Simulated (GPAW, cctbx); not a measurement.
# MgTl: does the functional change the density? PBE, LDA, revPBE and r²SCAN

MgTl (space group Pm3̄m, No. 221), a = 3.685 Å. The same cell was run with PBE, LDA, revPBE and r²SCAN in GPAW, and the bars show how far three structure factors of the conventional cell lie from those by PBE. The geometry is the one relaxed with PBE. Core electrons are frozen as in free atoms, for r²SCAN as in those by PBE.

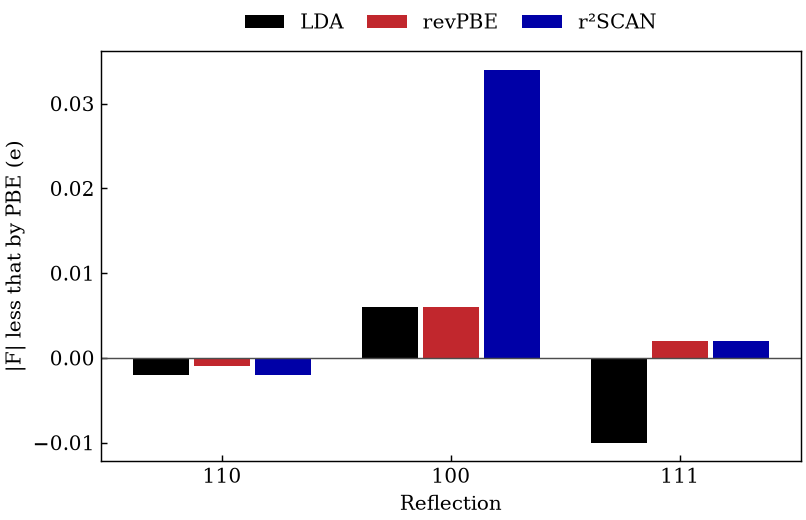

| functional | F(110) (e) | F(100) (e) | F(111) (e) |
| --- | --- | --- | --- |
| PBE | 78.156 | 64.333 | 57.672 |
| LDA | 78.154 | 64.339 | 57.662 |
| revPBE | 78.155 | 64.339 | 57.674 |
| r²SCAN | 78.154 | 64.367 | 57.674 |

The largest difference is 0.034 e, by r²SCAN on 100. For comparison, bonding itself changes |F| of 100 by 0.083 e with PBE, so the functional matters on that scale. The run says nothing on whether this crystal structure is the stable one.

Values given without a source come from calculations.

What the underlying runs cost (MgTl), on shared hosts:

| program | run | level | atoms | k-mesh | cutoff | hardware | runs | wall time |
| --- | --- | --- | --- | --- | --- | --- | --- | --- |
| GPAW | SCF and density | PBE | 2 | 6×6×6 | 450 eV | 4 MPI ranks of Arm Neoverse N1 | 1 | 7.5 s |
| cctbx | structure factors | – | – | – | – | 1 thread of Arm Neoverse N1 | 4 | 0.39 to 0.44 s each |
| GPAW | SCF and density | LDA | 2 | 6×6×6 | 450 eV | 4 MPI ranks of Arm Neoverse N1 | 1 | 7.3 s |
| GPAW | SCF and density | revPBE | 2 | 6×6×6 | 450 eV | 4 MPI ranks of Arm Neoverse N1 | 1 | 7.9 s |
| GPAW | SCF and density | r2SCAN | 2 | 6×6×6 | 450 eV | 4 MPI ranks of Arm Neoverse N1 | 1 | 14 s |

Each time is that of one step. Some steps read the files of earlier runs, which need not all be listed here.
